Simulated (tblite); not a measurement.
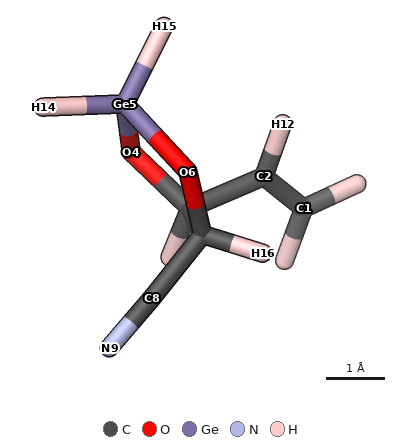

*The structure (stick view, seen at a tilt; atoms are numbered from 1 in the order of the input). Sticks mark near contacts.*

Bond lengths as drawn: C–C 1.32 to 1.56 Å, C–H 1.08 to 1.10 Å, C–N 1.14 Å, C–O 1.41 Å, Ge–H 1.50 Å and Ge–O 1.77 to 1.78 Å.

## Run report: C₅H₇GeNO₂, frequency calculation

The run: frequency calculation of C₅H₇GeNO₂. Method and program: GFN2-xTB harmonic vibrations, gas phase (tblite 0.8.0).

The input
```
{"job": {"kind": "ir", "xc": "GFN2-xTB", "basis": "xTB"}, "charge": 0, "multiplicity": 1}
C      2.576548    -0.508781    -0.669700
C      1.518905     0.077162    -0.144275
C      0.126977    -0.055029    -0.681328
O     -0.459995     1.206425    -0.903753
Ge    -1.424637     1.736540     0.484564
O     -1.327405     0.126230     1.245941
C     -0.758023    -0.811906     0.362940
C     -1.781235    -1.555679    -0.343977
N     -2.595732    -2.106472    -0.926611
H      2.502827    -1.127259    -1.548763
H      3.558623    -0.392975    -0.244919
H      1.592865     0.709968     0.732713
H      0.128110    -0.598835    -1.632636
H     -2.794160     2.118454     0.006320
H     -0.735301     2.711959     1.399973
H     -0.143563    -1.511915     0.944502
```

The first line tells a small driver script what to run in tblite; the rest is the geometry in Å.

Launch command:
```bash
OMP_NUM_THREADS=1 python <driver script> task.json out
```

Log
```
mode    cm-1     km/mol
  1      49.9      2.00
  2      61.4      1.74
  3      77.7      3.38
  4     134.1      3.80
  5     210.0      9.81
  6     287.1      4.62
  7     320.1     18.37
  8     349.7     11.82
  9     386.3     15.10
 10     448.6      1.28
 11     492.4     89.51
 12     513.6     14.05
 13     533.8     89.19
 14     583.9     51.46
 15     593.6     43.96
 16     603.8     52.85
 17     668.4     10.93
 18     775.2     71.01
 19     790.0    182.62
 20     888.3      3.21
 21     902.5      6.83
 22     939.4      8.33
 23     989.0      8.22
 24    1010.9     30.40
 25    1045.7    132.38
 26    1061.1     93.19
 27    1121.6      4.56
 28    1188.9      5.67
 29    1208.9      1.27
 30    1248.1      3.56
 31    1268.4      7.44
 32    1300.5      7.90
 33    1408.7      1.44
 34    1714.7      2.67
 35    1930.4    147.74
 36    1978.2    435.13
 37    2402.9    147.06
 38    2894.8     26.05
 39    2924.5     36.72
 40    3034.9     30.97
 41    3105.2     13.35
 42    3133.8     29.06
ZPE 278.616  H(298)-E 307.556  G(298)-E 185.576 kJ/mol  S 409.12 J/(mol K)
```

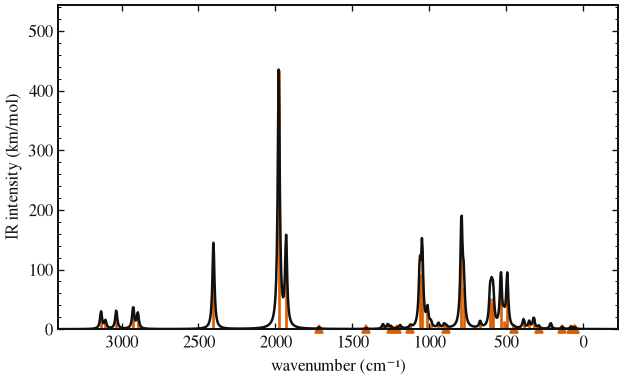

*Harmonic infrared spectrum, unscaled: sticks (degenerate modes added up, dark ones marked on the axis) with a Lorentzian envelope of 16 cm⁻¹ full width, scaled to the tallest stick.*

42 modes from 50 to 3134 cm⁻¹, none imaginary. The strongest line is at 1978 cm⁻¹ (435 km/mol).

Key numbers

```csv
quantity,value
outcome,converged
total energy,−740.5876 eV
zero-point energy,66.5910 kcal/mol
hardware,"1 CPU thread, shared host"
wall time,0.69 s
peak memory,0.18 GiB
```

Hardware: one thread of Arm Neoverse V1. The machine was shared with other jobs.
